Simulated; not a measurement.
## Electronic structure of C2H4ClGa in real space

```csv
atom,x (Å),y (Å),z (Å)
C,0.1209,-0.1944,2.3508
C,1.2726,-0.7523,1.5542
Cl,0.6382,-2.0312,0.3211
Ga,2.4223,-2.3479,2.2620
H,-0.3722,-0.9638,2.9684
H,0.5198,0.5749,3.0352
H,-0.6548,0.2839,1.7273
H,1.7512,0.0083,0.9169
```

Geometry: r2SCAN-D4/def2-SVP.

All numbers below come from isolated molecule in a Gaussian basis; Kohn-Sham density functional theory, functional PBE0.

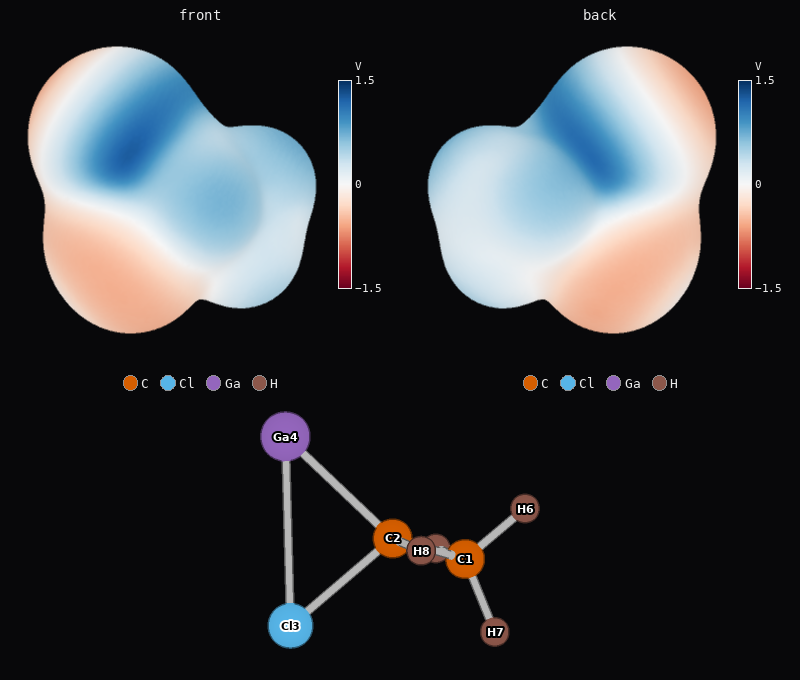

Figure 1. The molecular electrostatic potential painted on the density surface at 0.001 e/bohr³, seen from the front and from behind; red is negative and blue positive. The bare structure is drawn below in the same view.

> Describe the electrostatic potential map.

The most negative region (about −0.6 V, or −14 kcal/mol for a unit charge) lies over Cl3, the most positive (about +1.2 V, or +28 kcal/mol for a unit charge) over Ga4.

> What dipole moment does the calculation give?

Its dipole moment is 1.95 D.

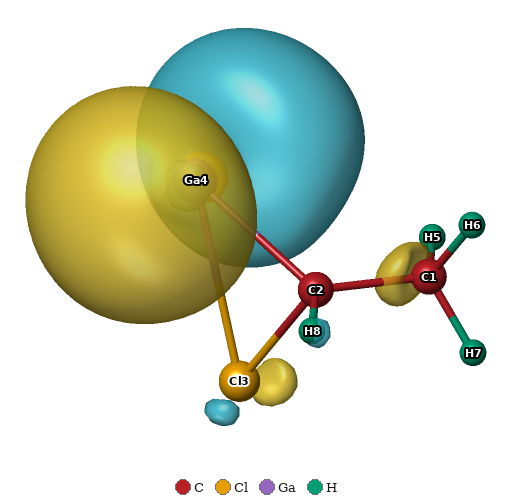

Figure 2. The LUMO at ±0.1 Å⁻³ᐟ² (yellow and cyan are the two phases), seen across its widest extent.

> Where does this orbital lie, and at what energy?

It lies mainly on Ga4 (about 85 %). Its energy is −1.50 eV.

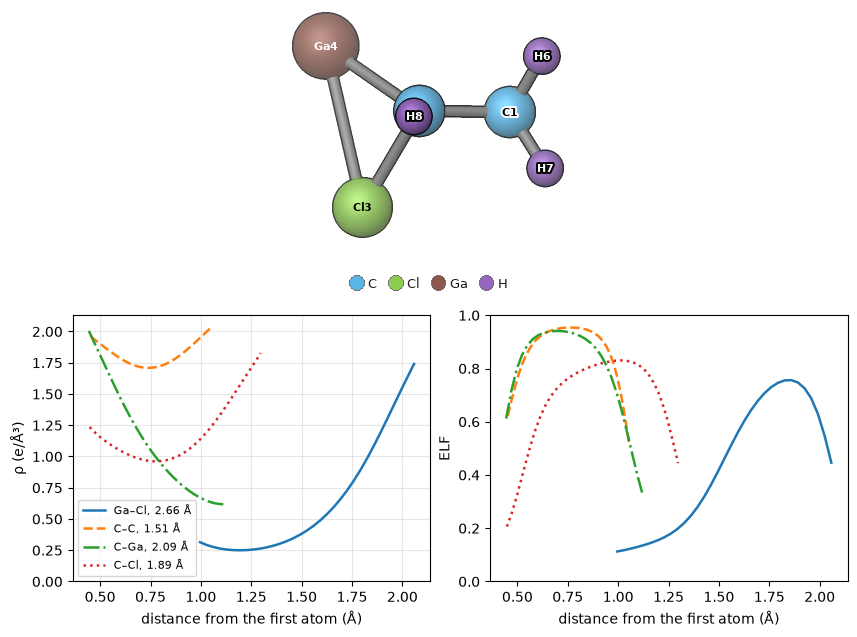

Figure 3. Electron density and electron localisation function along straight lines between neighbouring atoms. The curves leave out the atomic cores. The structure is drawn too.

> Compare the contacts.

Ga–Cl (2.66 Å): ρ is about 0.27 e/Å³ halfway; the ELF peaks at about 0.75 in the valence shell of Cl, 0.8 Å from its nucleus, and is about 0.20 at the midpoint.
C–C (1.51 Å): ρ is about 1.7 e/Å³ halfway; the ELF peaks at about 0.95 between the atoms; a covalent bond.
C–Ga (2.09 Å): the density is about 0.64 e/Å³ at the midpoint; the ELF peaks at about 0.95 in the valence shell of C, 0.7 Å from its nucleus, and is about 0.55 at the midpoint.
C–Cl (1.89 Å): ρ is about 1.1 e/Å³ halfway; the ELF peaks at about 0.85 between the atoms, as expected for a shared electron pair.

Timing: the run behind this (8 atoms in its input) needed 7.8 s of wall time on 2 threads of Arm Neoverse V1. Launch command: `dft run input.yaml --threads 2 --pin off --max-ram 4350MiB --events-out events.jsonl --progress --plain --runs-dir runs`. The host was shared, so the time is rough. The program was a development build.
